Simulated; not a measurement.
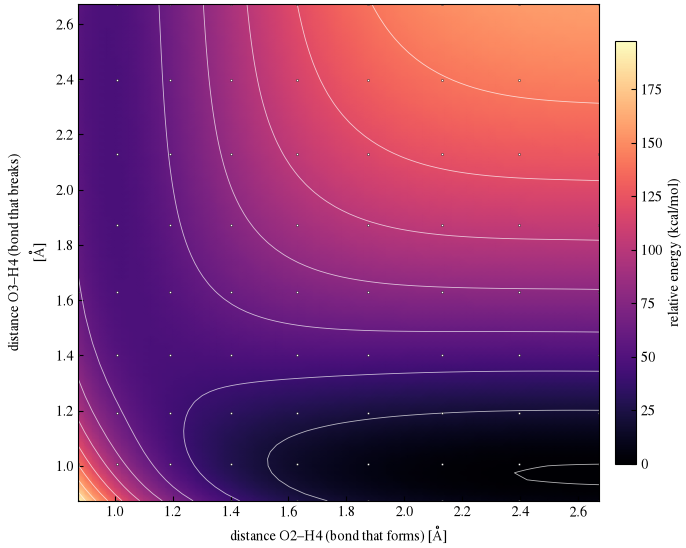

Energy landscape of the reacting system H4O4Si. 
- The first coordinate is: distance O2–H4 (bond that forms); the second: distance O3–H4 (bond that breaks).
- Relaxed at each point: all other coordinates.
- Grid: 9 × 9 points.
- Points are written as (first, second).
- All energies are given in kcal/mol relative to the lowest grid point.
- The reference is spin-restricted, so regions where a bond is pulled apart into radicals lie too high.
- These are results of an electronic-structure code, RKS PBE0-D4/def2-SVP, not measurements.

The picture shows a smooth colour map with a few white contour lines, dots at the grid points. Between grid points the surface is interpolated. 

Q: Describe this landscape.

A: The lowest grid point is at (2.673 Å, 1.007 Å). It lies at the edge of the scanned range, so the true minimum may lie outside. Some other grid points that lie below all their computed neighbours, which need not make them true minima: (1.007 Å, 1.873 Å) (47 kcal/mol higher). The highest grid point, (0.873 Å, 0.873 Å), lies 197 kcal/mol above the lowest. On the interpolated surface the lowest path from the side where the first distance is long, (2.673 Å, 1.007 Å), to the well on the other side, about (0.99 Å, 2.08 Å), has its top at about (1.08 Å, 1.54 Å), about 48 kcal/mol above the start and 0.74 kcal/mol above the end.

The whole map (81 points run) took 26 min on 1 thread of Arm Neoverse V2, on a shared host.
